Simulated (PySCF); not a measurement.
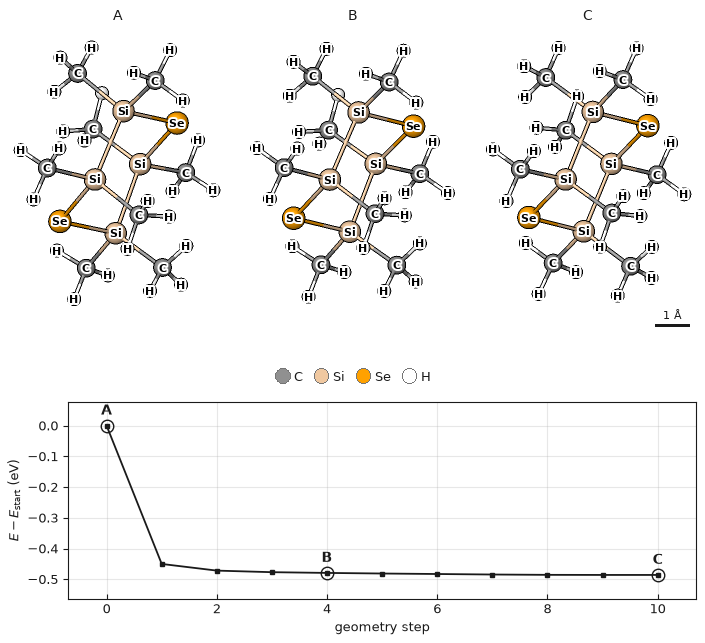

Frames of a relaxation of C8H24Se2Si4, marked on the history of the run. Style: ball-and-stick. Shown from a free direction.

The start comes from GFN2-xTB. Its atoms were then displaced at random by about 0.01 Å.

Computed with PBE0-D3(BJ)/def2-SVP geometry optimisation, gas phase (PySCF). 

**Describe the path.**

Over 10 geometry steps the energy falls by 0.486 eV. The largest move after the best rigid fit is that of an H atom, 0.32 Å. By element the largest moves are H 0.32 Å, C 0.18 Å, Se 0.13 Å, Si 0.09 Å. Some distances before and after: Se–Si 2.374 → 2.304 Å, C–Si 1.943 → 1.886 Å, C–H 1.044 → 1.101 Å, C–H 1.065 → 1.100 Å. Among the angles between lasting bonds that change: C–Si–Se 108.5° → 112.7°, Se–Si–C 109.4° → 112.7°, Se–Si–Si 112.6° → 109.4°. Cost: 22 min on 2 threads of Intel(R) Xeon(R) Platinum 8259CL CPU @ 2.50GHz, on a shared host. From step 0 to 4: an H atom moves most (0.16 Å), energy −0.479 eV. From step 4 to 10: an H atom moves most (0.25 Å), energy −0.007 eV.

```json
{"step": "0", "E − E(0), eV": "0.0000"}
{"step": "1", "E − E(0), eV": "-0.4502"}
{"step": "2", "E − E(0), eV": "-0.4719"}
{"step": "3", "E − E(0), eV": "-0.4770"}
{"step": "4", "E − E(0), eV": "-0.4794"}
{"step": "5", "E − E(0), eV": "-0.4813"}
{"step": "6", "E − E(0), eV": "-0.4829"}
{"step": "7", "E − E(0), eV": "-0.4846"}
{"step": "8", "E − E(0), eV": "-0.4857"}
{"step": "9", "E − E(0), eV": "-0.4860"}
{"step": "10", "E − E(0), eV": "-0.4860"}
```
